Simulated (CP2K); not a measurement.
# PBE0/TZV2P-MOLOPT-PBE0-GTH (core potential) run of GeClF (SMILES [F][Ge][Cl])

What is the vertical ionisation energy of GeClF at PBE0/TZV2P-MOLOPT-PBE0-GTH (core potential)? 

Program for the calculation: CP2K 2026.2.

2 further runs of the same task are left out: 2 set aside as unsound or not needed. Runs told in other sessions of the task aren't counted.

### 1 The molecule

GeClF: 3 atoms, total charge 0, spin state singlet. SMILES: `[F][Ge][Cl]`. The coordinates come from a PBE0-D4/def2-TZVP relaxation.

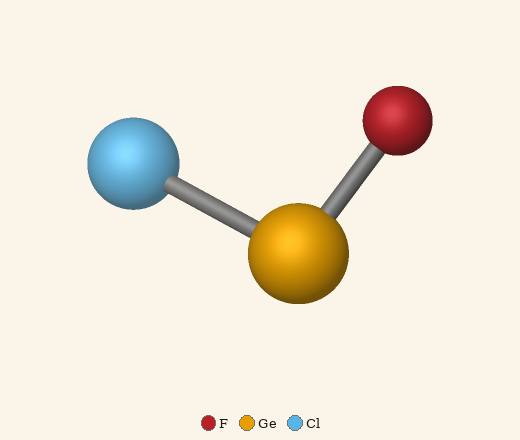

The structure, seen from a chosen angle (fluorine red, germanium amber, chlorine blue).

### 2 A single-point energy at PBE0/TZV2P-MOLOPT-PBE0-GTH (core potential)

Input file gas.inp:

```
&GLOBAL
  PROJECT gas
  RUN_TYPE ENERGY
  PRINT_LEVEL MEDIUM
&END GLOBAL

&FORCE_EVAL
  METHOD QS
  &DFT
    BASIS_SET_FILE_NAME BASIS_MOLOPT_UZH
    BASIS_SET_FILE_NAME BASIS_ADMM_UZH
    POTENTIAL_FILE_NAME POTENTIAL_UZH
    ! Quickstep
    &QS
      METHOD GPW
      EPS_DEFAULT 1.0E-10
    &END QS
    ! real-space grids
    &MGRID
      CUTOFF 400
      REL_CUTOFF 50
      NGRIDS 4
    &END MGRID
    &POISSON
      PERIODIC NONE
      POISSON_SOLVER MULTIPOLE
    &END POISSON
    &SCF
      SCF_GUESS ATOMIC
      EPS_SCF 1.0E-06
      MAX_SCF 150
      ADDED_MOS 5
      &DIAGONALIZATION
        ALGORITHM STANDARD
      &END DIAGONALIZATION
      &MIXING
        METHOD DIRECT_P_MIXING
        ALPHA 0.4
      &END MIXING
    &END SCF
    &XC
      &XC_FUNCTIONAL
        &PBE
          SCALE_X 0.75
          SCALE_C 1.0
        &END PBE
      &END XC_FUNCTIONAL
      &HF
        FRACTION 0.25
        &SCREENING
          EPS_SCHWARZ 1.0E-09
        &END SCREENING
        &MEMORY
          MAX_MEMORY 1050
        &END MEMORY
      &END HF
    &END XC
    &AUXILIARY_DENSITY_MATRIX_METHOD
      ADMM_TYPE ADMMS
      EXCH_CORRECTION_FUNC PBEX
    &END AUXILIARY_DENSITY_MATRIX_METHOD
    ! extra output
    &PRINT
      &MOMENTS
        PERIODIC F
        REFERENCE COM
        MAX_MOMENT 1
      &END MOMENTS
      &MO ON
        ENERGIES T
        OCCUPATION_NUMBERS T
        NDIGITS 6
        &EACH
          QS_SCF 0
        &END EACH
        ADD_LAST NUMERIC
      &END MO
      &HIRSHFELD OFF
      &END HIRSHFELD
    &END PRINT
  &END DFT
  ! atoms, cell and kinds
  &SUBSYS
    &CELL
      ABC 8.4 9.9 7.6
      PERIODIC NONE
    &END CELL
    &COORD
      F      0.110400     1.418700     0.206200
      Ge    -0.762800     0.035600    -0.410300
      Cl     0.641600    -1.519100     0.191000
    &END COORD
    &TOPOLOGY
      &CENTER_COORDINATES
      &END CENTER_COORDINATES
    &END TOPOLOGY
    &KIND F
      BASIS_SET ORB TZV2P-MOLOPT-PBE0-GTH-q7
      BASIS_SET AUX_FIT admm-tzp-q7
      POTENTIAL GTH-PBE0-q7
    &END KIND
    &KIND Ge
      BASIS_SET ORB TZV2P-MOLOPT-PBE0-GTH-q4
      BASIS_SET AUX_FIT admm-tzp-q4
      POTENTIAL GTH-PBE0-q4
    &END KIND
    &KIND Cl
      BASIS_SET ORB TZV2P-MOLOPT-PBE0-GTH-q7
      BASIS_SET AUX_FIT admm-tzp-q7
      POTENTIAL GTH-PBE0-q7
    &END KIND
  &END SUBSYS
&END FORCE_EVAL
```

Started as:

```
OMP_NUM_THREADS=1 cp2k.psmp gas.inp > gas.out
```

What it wrote:

```text
CP2K| version string:                                       CP2K version 2026.2
[...]
 GLOBAL| Method name                                                        CP2K
[...]
 GLOBAL| Run type                                                         ENERGY
[...]
 DFT| Spin restricted Kohn-Sham (RKS) calculation                            RKS
 DFT| Multiplicity                                                             1
[...]
 DFT| Charge                                                                   0
[...]
 FUNCTIONAL| PBE:
 QS| Method:                                                                 GPW
[...]
 QS| Density cutoff [a.u.]:                                                200.0
[...]
 QS| Relative density cutoff [a.u.]:                                        25.0
[...]
                             - Atoms:                                          3
[...]
                             - Spherical basis functions:                     87
[...]
 Number of electrons:                                                         18
[...]
     1 P_Mix/Diag. 0.40E+00    2.8     0.97905009       -41.4378620199 -4.14E+01
[...]
    15 DIIS/Diag.  0.64E-06    1.5     0.00000047       -43.1562012736 -9.81E-13
  *** SCF run converged in    15 steps ***
[...]
  Overlap energy of the core charge distribution:               0.00000007540762
  Self energy of the core charge distribution:               -107.53778188064203
  Core Hamiltonian energy:                                     27.72204895594640
  Hartree energy:                                              45.31151186760842
  Exchange-correlation energy:                                 -6.66888716537773
  Hartree-Fock Exchange energy:                                -1.98309312653213
  Total energy:                                               -43.15620127358944
[...]
                     Mulliken Population Analysis
 #  Atom  Element  Kind  Atomic population                           Net charge
       1     F        1          7.479168                             -0.479168
       2     Ge       2          3.179366                              0.820634
       3     Cl       3          7.341466                             -0.341466
 # Total charge                             18.000000                  0.000000
[...]
  Dipole moment [Debye]
    X= -0.2140141E+01 Y= -0.2583587E+00 Z= -0.1199726E+01  Total=      2.4670418
 ENERGY| Total FORCE_EVAL ( QS ) energy [hartree]            -43.156201273589438
[...]
```

It took 27 s on 1 thread of Intel Xeon 6975P-C (Granite Rapids), shared host; peak memory 0.7 GiB.

### 3 The doublet cation, same level

Input file run.inp:

```
&FORCE_EVAL
  METHOD QUICKSTEP
  &DFT
    BASIS_SET_FILE_NAME BASIS_MOLOPT_UZH
    BASIS_SET_FILE_NAME BASIS_ADMM_UZH
    POTENTIAL_FILE_NAME POTENTIAL_UZH
    CHARGE 1
    MULTIPLICITY 2
    LSD T
    # Quickstep
    &QS
      METHOD GPW
      EPS_DEFAULT 1.0E-10
    &END QS
    &MGRID
      CUTOFF 400
      REL_CUTOFF 50
      NGRIDS 4
    &END MGRID
    # no periodic images
    &POISSON
      PERIODIC NONE
      POISSON_SOLVER MULTIPOLE
    &END POISSON
    # self-consistent field
    &SCF
      SCF_GUESS ATOMIC
      EPS_SCF 1.0E-06
      MAX_SCF 30
      &OT
        MINIMIZER DIIS
        PRECONDITIONER FULL_ALL
      &END OT
      &OUTER_SCF
        EPS_SCF 1.0E-06
        MAX_SCF 10
      &END OUTER_SCF
    &END SCF
    # exchange and correlation
    &XC
      &XC_FUNCTIONAL
        &PBE
          SCALE_X 0.75
          SCALE_C 1.0
        &END PBE
      &END XC_FUNCTIONAL
      # exact exchange
      &HF
        FRACTION 0.25
        &SCREENING
          EPS_SCHWARZ 1.0E-09
        &END SCREENING
        &MEMORY
          MAX_MEMORY 1050
        &END MEMORY
      &END HF
    &END XC
    &AUXILIARY_DENSITY_MATRIX_METHOD
      ADMM_TYPE ADMMS
      EXCH_CORRECTION_FUNC PBEX
    &END AUXILIARY_DENSITY_MATRIX_METHOD
    &PRINT
      &MOMENTS
        PERIODIC F
        REFERENCE COM
        MAX_MOMENT 1
      &END MOMENTS
      &MO_CUBES
        NLUMO 1
        NHOMO -1
        WRITE_CUBE F
      &END MO_CUBES
      &HIRSHFELD OFF
      &END HIRSHFELD
    &END PRINT
  &END DFT
  # atoms, cell and kinds
  &SUBSYS
    &CELL
      ABC 8.4 9.9 7.6
      PERIODIC NONE
    &END CELL
    &COORD
      F      4.371000     6.418900     4.108250
      Ge     3.497800     5.035800     3.491750
      Cl     4.902200     3.481100     4.093050
    &END COORD
    &KIND F
      BASIS_SET ORB TZV2P-MOLOPT-PBE0-GTH-q7
      BASIS_SET AUX_FIT admm-tzp-q7
      POTENTIAL GTH-PBE0-q7
    &END KIND
    &KIND Ge
      BASIS_SET ORB TZV2P-MOLOPT-PBE0-GTH-q4
      BASIS_SET AUX_FIT admm-tzp-q4
      POTENTIAL GTH-PBE0-q4
    &END KIND
    &KIND Cl
      BASIS_SET ORB TZV2P-MOLOPT-PBE0-GTH-q7
      BASIS_SET AUX_FIT admm-tzp-q7
      POTENTIAL GTH-PBE0-q7
    &END KIND
  &END SUBSYS
&END FORCE_EVAL

&GLOBAL
  PROJECT_NAME run
  RUN_TYPE ENERGY
  PRINT_LEVEL MEDIUM
&END GLOBAL
```

Started as:

```
OMP_NUM_THREADS=1 cp2k.psmp -i run.inp -o run.out
```

What it wrote:

```text
CP2K| version string:                                       CP2K version 2026.2
[...]
 GLOBAL| Method name                                                        CP2K
[...]
 GLOBAL| Run type                                                         ENERGY
[...]
 DFT| Spin unrestricted (spin-polarized) Kohn-Sham calculation               UKS
 DFT| Multiplicity                                                             2
[...]
 DFT| Charge                                                                   1
[...]
 FUNCTIONAL| PBE:
 QS| Method:                                                                 GPW
[...]
 QS| Density cutoff [a.u.]:                                                200.0
[...]
 QS| Relative density cutoff [a.u.]:                                        25.0
[...]
                             - Atoms:                                          3
[...]
                             - Spherical basis functions:                     87
[...]
 Number of electrons:                                                          9
[...]
     1 OT DIIS     0.15E+00    4.9     0.12578035       -40.9143696330 -4.09E+01
[...]
    10 OT DIIS     0.15E+00    4.3     0.00000057       -42.7558087086 -8.47E-10
  *** SCF run converged in    10 steps ***
[...]
  Overlap energy of the core charge distribution:               0.00000007540762
  Self energy of the core charge distribution:               -107.53778188064203
  Core Hamiltonian energy:                                     27.31253915252800
  Hartree energy:                                              45.79363903133335
  Exchange-correlation energy:                                 -6.41904948999222
  Hartree-Fock Exchange energy:                                -1.90515559723706
  Total energy:                                               -42.75580870860234
[...]
                     Mulliken Population Analysis
 #  Atom  Element  Kind  Atomic population (alpha,beta) Net charge  Spin moment
       1     F        1         3.735662     3.603148    -0.338810     0.132514
       2     Ge       2         1.568106     1.149523     1.282371     0.418583
       3     Cl       3         3.696232     3.247329     0.056439     0.448902
 # Total charge and spin        9.000000     8.000000     1.000000     1.000000
[...]
  Dipole moment [Debye]
    X= -0.2343008E+01 Y= -0.1122753E+01 Z= -0.1400978E+01  Total=      2.9517795
[...]
 HOMO - LUMO gap [eV] :    2.932296
 ENERGY| Total FORCE_EVAL ( QS ) energy [hartree]            -42.755808708602338
[...]
```

Run time: 2.9 min. Hardware: 1 thread of Intel Xeon 6975P-C (Granite Rapids), shared host; peak memory 0.91 GiB.

### 4 What came out

Level: PBE0/TZV2P-MOLOPT-PBE0-GTH (core potential).

```
                                          quantity         value
                       singlet GeClF: total energy  -43.15620 Eh
                      singlet GeClF: dipole moment        2.47 D
                        singlet GeClF: HOMO energy      -8.52 eV
                        singlet GeClF: LUMO energy      -2.82 eV
                      singlet GeClF: HOMO–LUMO gap       5.70 eV
                      doublet cation: total energy  -42.75581 Eh
doublet cation: HOMO energy (highest over α and β)     -16.14 eV
 doublet cation: LUMO energy (lowest over α and β)     -13.21 eV
                              doublet cation: ⟨S²⟩         0.763
vertical ionisation energy (to the doublet cation)     10.895 eV
```

**Reading.** Removing an electron at fixed nuclei costs 10.90 eV (1051 kJ/mol). The negative HOMO energy of the first species, 8.52 eV, lies 2.37 eV below that difference.
